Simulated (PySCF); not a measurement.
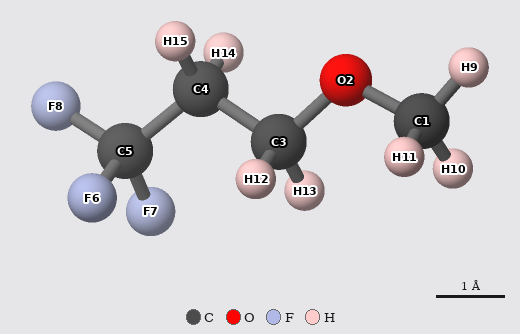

C$_{4}$H$_{7}$F$_{3}$O, before the relaxation. Style: ball-and-stick. Shown from a free direction.

The start comes from GFN2-xTB.

Method: PBE0-D3(BJ)/def2-SVP geometry optimisation, gas phase in PySCF.

```xyz
15

C    -2.5790    0.0016    0.2172
O    -1.3592   -0.6051   -0.1302
C    -0.2406    0.1662    0.2276
C     1.0108   -0.5993   -0.2020
C     2.2657    0.1674    0.1494
F     2.3763    0.3978    1.4672
F     2.3188    1.3685   -0.4473
F     3.3769   -0.4876   -0.2160
H    -3.3631   -0.6789   -0.1063
H    -2.6998    0.9679   -0.2871
H    -2.6511    0.1568    1.3003
H    -0.2225    0.3360    1.3159
H    -0.2737    1.1471   -0.2726
H     0.9940   -0.7633   -1.2801
H     1.0419   -1.5671    0.2997
```

> Predict the outcome.

Over 5 geometry steps the energy falls by 0.83 kcal/mol. Largest force component: 0.87 eV/Å at the start, 0.0081 eV/Å at the end. The atom that moves furthest after the best rigid fit is F8 (0.050 Å). Largest moves by element: F 0.050 Å, C 0.032 Å, H 0.029 Å, O 0.020 Å. Near-neighbour distances that change, for instance: C3–C4 1.529 → 1.515 Å, C1–O2 1.406 → 1.394 Å, C1–H10 1.097 → 1.108 Å, C1–H9 1.087 → 1.099 Å. Among the angles between lasting bonds that change: C3–C4–C5 111.1° → 113.2°. The run took of the order of 80 core-seconds on a shared host.

Step by step:

```
step  E − E(0), kcal/mol  largest force component, eV/Å
   0                0.00                         0.8738
   1               -0.26                         0.4211
   2               -0.74                         0.1208
   3               -0.82                         0.0736
   4               -0.83                         0.0312
   5               -0.83                         0.0081
```

The structure at the end:

```xyz
15

C    -2.5646   -0.0152    0.2057
O    -1.3451   -0.6083   -0.1168
C    -0.2445    0.1713    0.2348
C     1.0069   -0.5713   -0.1864
C     2.2743    0.1645    0.1485
F     2.3954    0.3684    1.4672
F     2.3195    1.3673   -0.4400
F     3.3525   -0.5147   -0.2503
H    -3.3659   -0.6977   -0.1092
H    -2.7035    0.9544   -0.3126
H    -2.6629    0.1652    1.2946
H    -0.2215    0.3615    1.3274
H    -0.2805    1.1621   -0.2624
H     0.9916   -0.7463   -1.2720
H     1.0440   -1.5531    0.3074
```

After the run, drawn alike:

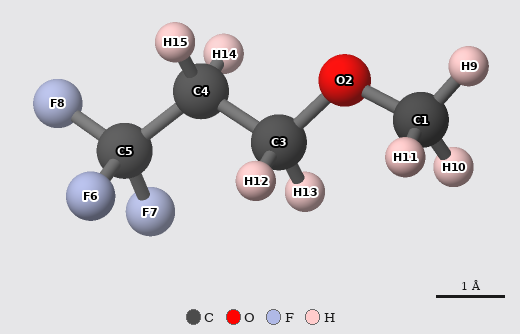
